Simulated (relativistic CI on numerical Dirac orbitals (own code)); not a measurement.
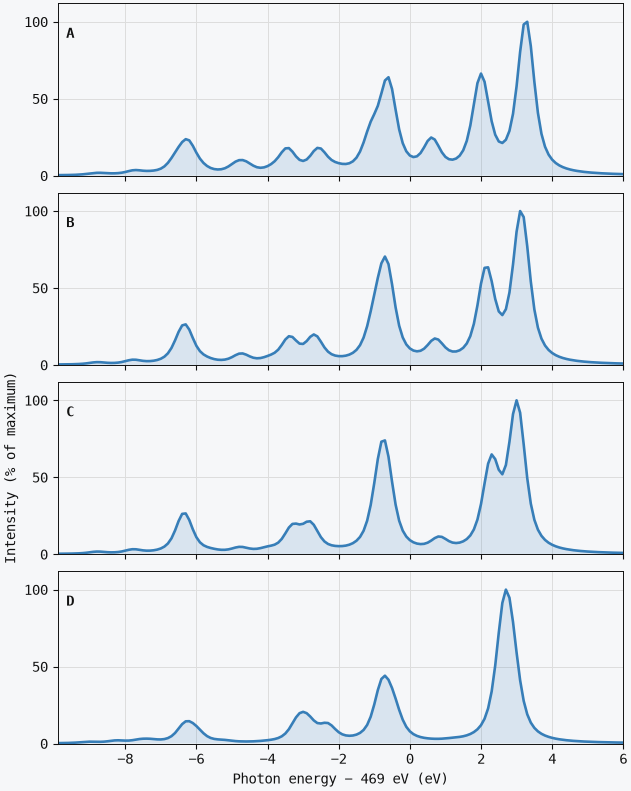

L₂,₃ X-ray absorption of Ti⁴⁺ (titanium, Z = 22), [Ar], in 4 environments. Multiplet model: relativistic Dirac–Coulomb–Breit theory, one configuration a step, Slater integrals scaled by 1, 300 K, Voigt broadening (Lorentzian 0.4 eV, Gaussian 0.3 eV full widths), computed with a radial Dirac CI code.

(1) a field of D4h symmetry with 10Dq = 31,700, Ds = 2,360, Dt = 810 cm⁻¹
(2) a field of D4h symmetry with 10Dq = 31,700, Ds = 1,070, Dt = 810 cm⁻¹
(3) a field of D4h symmetry with 10Dq = 31,700, Ds = 1,710, Dt = 810 cm⁻¹
(4) a field of D4h symmetry with 10Dq = 31,700, Ds = −1,500, Dt = 810 cm⁻¹

Question: Which panel belongs to which field?

Answer: A is (1), maxima at 462.7 eV (24), 464.3 eV (10), 465.6 eV (18), 466.4 eV (18), 468.4 eV (64), 469.6 eV (25), 471.0 eV (66) and 472.3 eV (100); B is (3), maxima at 462.7 eV (26), 464.3 eV (8), 465.6 eV (19), 466.3 eV (20), 468.3 eV (70), 469.7 eV (17), 471.2 eV (63) and 472.1 eV (100); C is (2), maxima at 462.7 eV (27), 466.2 eV (21), 468.3 eV (74), 469.8 eV (12), 471.3 eV (65) and 472.0 eV (100); D is (4), maxima at 462.8 eV (15), 466.0 eV (21), 468.3 eV (44) and 471.7 eV (100) (heights in % of each maximum). The ground-state spin is S = 0.00 in all.

Caveat: free-ion energies, so absolute edge positions are off by a few eV from solids.
